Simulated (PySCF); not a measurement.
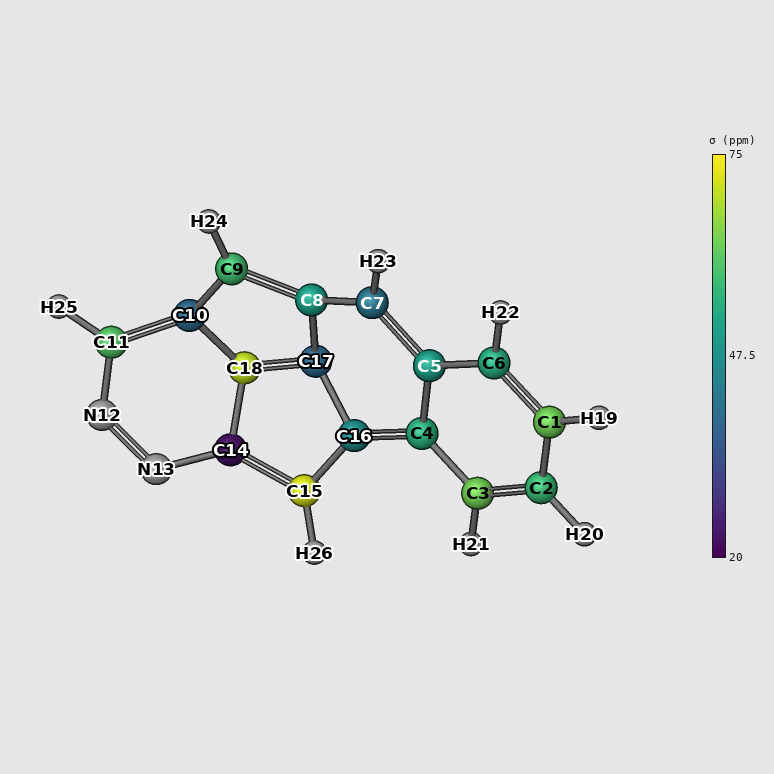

Atoms are coloured by their isotropic NMR shieldings (C only, the others grey). The computed structure is the end point of a GFN2-xTB optimisation. No frequency run is at hand to confirm it as a minimum. Method: GIAO KT3/pcSseg-1 NMR shielding, non-relativistic, gas phase (PySCF 2.14.0).

Give the isotropic NMR shieldings of the C atoms atom by atom.

| atom | σ (ppm) |
| --- | --- |
| C1 | 63.0 |
| C2 | 57.5 |
| C3 | 63.2 |
| C4 | 55.4 |
| C5 | 50.9 |
| C6 | 54.7 |
| C7 | 41.3 |
| C8 | 51.3 |
| C9 | 58.6 |
| C10 | 39.2 |
| C11 | 60.5 |
| C14 | 22.7 |
| C15 | 71.9 |
| C16 | 46.9 |
| C17 | 38.9 |
| C18 | 69.8 |

Timing: the KT3/pcSseg-1 NMR shielding run behind this (26 atoms in its input) took 32 s on one thread of Arm Neoverse V1, with a peak memory of 0.63 GiB. The host was shared with other jobs, which can slow a run.
